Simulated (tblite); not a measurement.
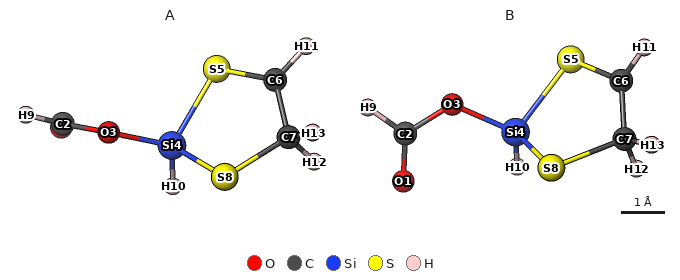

Two geometries of C$_{3}$H$_{5}$O$_{2}$S$_{2}$Si (multiplicity 2), drawn at one scale. One is the start of a relaxation, the other its converged end. Style: ball-and-stick. Shown from a free direction.

Level of theory: tblite, GFN2-xTB geometry optimisation, gas phase. 

Which one is relaxed?

Answer. Structure B is the relaxed one. Over 160 geometry steps the energy falls by 5.99 kcal/mol. The atom that moves furthest after the best rigid fit is O1 (1.59 Å). Largest moves by element: O 1.59 Å, H 0.51 Å, S 0.40 Å, Si 0.35 Å, C 0.27 Å. Among the contacts that change: C7–S8 1.816 → 1.918 Å, C6–C7 1.497 → 1.443 Å, Si4–S8 2.155 → 2.105 Å, Si4–S5 2.125 → 2.173 Å. Among the angles between lasting bonds that change: S8–C7–H12 109.1° → 101.3°, Si4–S8–C7 97.9° → 90.1°, S8–Si4–H10 109.5° → 116.7°. Groups turn about O3–Si4 by about 75°.

The GFN2-xTB geometry optimisation behind this (13 atoms in its input) took 1.3 s of wall time on one thread of Arm Neoverse V1, with a peak memory of 0.18 GiB. The host was shared, so the time is rough.
